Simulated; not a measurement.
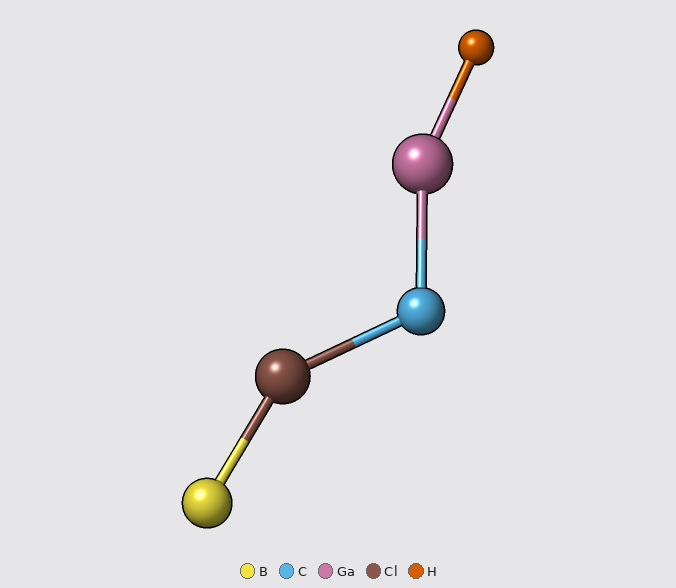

The picture shows a molecular structure as a ball-and-stick model. Every bond is drawn as one stick, whatever its order.

Question: Which formula does it have?

Answer: CHBClGa, 5 atoms: 1 carbon, 1 hydrogen, 1 boron, 1 chlorine and 1 gallium.

Question: Count the bonded pairs by element.

Answer: 1 C–Ga, 1 B–Cl, 1 C–Cl, 1 Ga–H. Sticks follow a distance rule.

More results for the same structure follow; atom numbers are the same in all pictures, views and colours differ. The computed structure is the end point of a PBE0-D4/def2-TZVP optimisation. No frequency run is at hand to confirm it as a minimum.

Shape

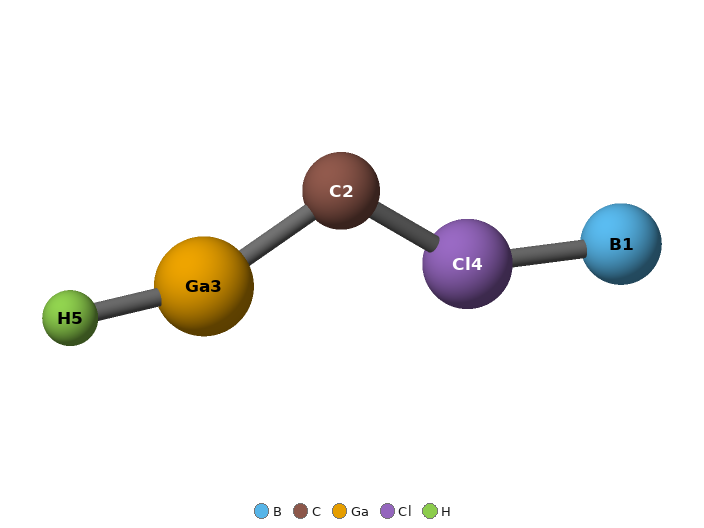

Numbered structure. No frequency run is at hand to confirm it as a minimum.

What are the angles Ga3–C2–Cl4, C2–Ga3–H5, B1–Cl4–C2?

```json
{"angle": "Ga3–C2–Cl4", "degrees": "115.6"}
{"angle": "C2–Ga3–H5", "degrees": "156.9"}
{"angle": "B1–Cl4–C2", "degrees": "144.9"}
```

Dipole moment

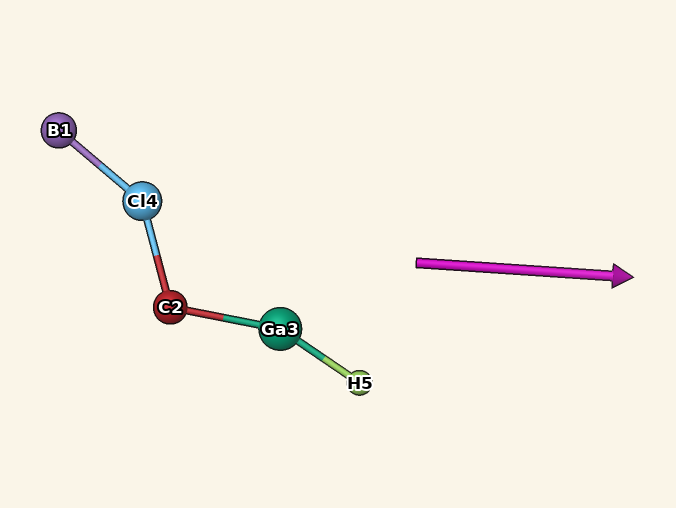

The arrow beside the molecule shows the direction of the dipole moment, from the negative to the positive end (its length means nothing). No frequency run is at hand to confirm it as a minimum. Properties computed with RKS PBE0-D4/def2-TZVP.

Question: Estimate the dipole moment.

Answer: 3.02 D; it points from the side of B1 to the side of H5 (the outermost atoms at the two ends).

Electronic properties

No frequency run is at hand to confirm it as a minimum. Method: RKS PBE0-D4/def2-TZVPP.

Question: What is the HOMO–LUMO gap?

Answer: 2.88 eV.

Question: Estimate the HOMO energy (Kohn–Sham orbital).

Answer: −5.78 eV.

Charges

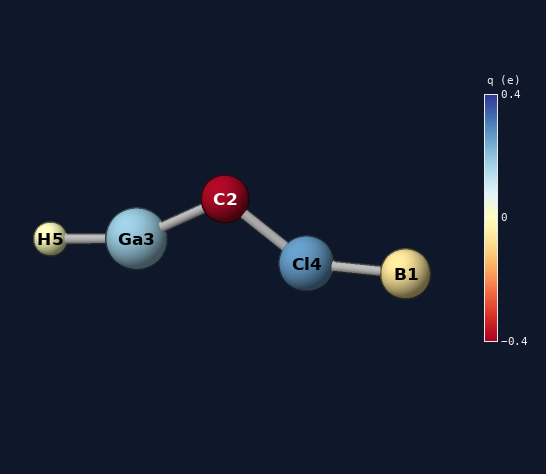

Atoms are coloured by their Mulliken charges. No frequency run is at hand to confirm it as a minimum. Method: RKS PBE0-D4/def2-TZVP.

Question: Which atom carries the highest charge (most positive or least negative)?

Answer: Cl4 (0.26 e).

Question: And the lowest?

Answer: C2 (−0.38 e).

Give the Mulliken charges atom by atom.

| atom | value (e) |
| --- | --- |
| B1 | −0.06 |
| C2 | −0.38 |
| Ga3 | 0.18 |
| Cl4 | 0.26 |
| H5 | 0.00 |

Mulliken values depend strongly on the basis set and can even reverse the polarity of a bond.

Wall-clock times with 5 atoms in the input: PBE0-D4/def2-TZVPP, 4.2 s; PBE0-D4/def2-TZVP, 58 s. They ran on 2 threads of Arm Neoverse V1. Launch command: `dft run in.yaml --threads 2 --pin off --events-out ev --progress --plain --max-ram 4352MiB`. The times give a sense of scale, and aren't a controlled comparison. The hosts were shared with other jobs. The program was a development build.
